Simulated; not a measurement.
```xyz
8
charge 0, multiplicity 1
C    -1.0607    0.7415   -0.8591
Si    0.2697    0.3988    0.1291
N     0.7552   -1.1174    0.7011
H    -1.7575    0.0043   -1.2371
H    -1.2484    1.7690   -1.1475
H     1.2072    1.4220    0.6333
H     1.5608   -1.2435    1.2874
H     0.2737   -1.9747    0.4928
```

Work out the structure from the coordinates.

The molecule is CH5NSi. Its SMILES string is `C=[SiH]N`. It has no ring. Among its groups: Si–H bond, Si–N bond. The point group is Cs. All atoms lie on one plane. Coordination: 1 C trigonal planar; 1 Si trigonal planar; 1 N trigonal planar.

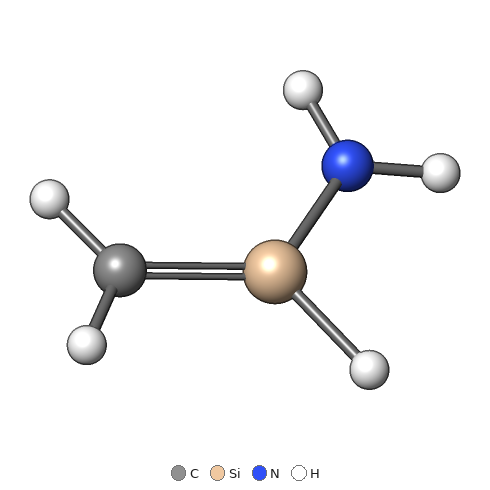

The picture comes from a calculation with the program.

Cost: the B3LYP-D4/def2-TZVPP run behind this (8 atoms in its input) took 4.3 s of wall time on 2 threads of Intel Xeon at 2.5 GHz. The host was shared, so the time is rough. The program was a development build.
